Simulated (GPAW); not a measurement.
# Deformation density of ZrAl₃

ZrAl₃ in the cubic space group Pm3̄m, with a = 4.108 Å. The map shows the electron density less that of free, spherical, neutral atoms set at the same places, in a plane through a Zr atom and its nearest Al neighbour. It comes from a PBE density from GPAW (a 450 eV cutoff and 6 × 6 × 6 k-points). The cell and the atoms were relaxed with PBE first. Red marks more electrons than in the free atoms, blue fewer; grey discs hide the 0.65 Å about each nucleus in or near the plane. Values under −0.05 e/Å³, found near nuclei, share the last colour.

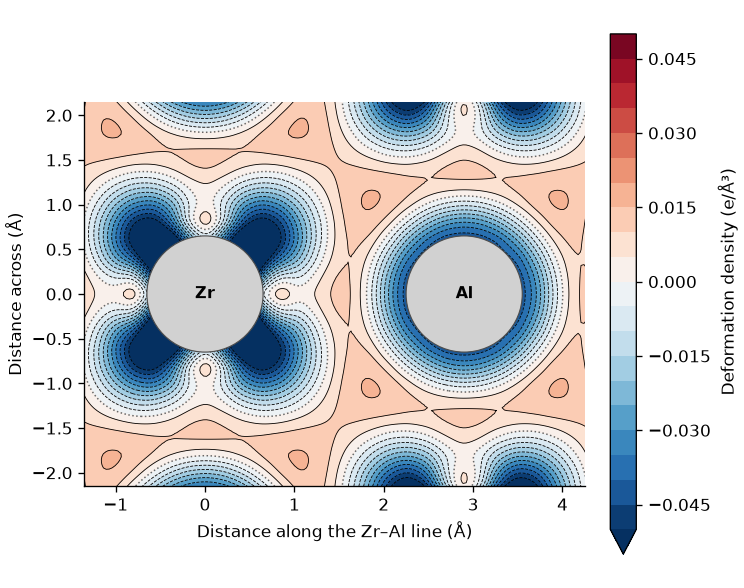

Zr and Al are 2.90 Å apart. Along the line between them the deformation density peaks 0.82 Å from Zr, at 0.018 e/Å³; halfway it is 0.012 e/Å³. There is no strong ridge between the nuclei, as is usual for metals, whose bonding electrons are spread over the whole crystal. Summed over the region nearest to each atom, the charges are Al −0.01 e and Zr +0.02 e (positive: electrons lost). In the whole cell, more than half an ångström from the nuclei, the deformation density runs from −0.117 to 0.050 e/Å³. The structure is taken as given: this run doesn't tell whether it is the form that the compound takes at room conditions.

Unless a measurement is named, the values are calculated.

Cost of the run (GPAW, SCF and density, PBE, ZrAl3, 4 atoms, k-mesh 6×6×6, cutoff 450 eV): 10 s of wall time on 4 MPI ranks of Arm Neoverse N1, shared host.
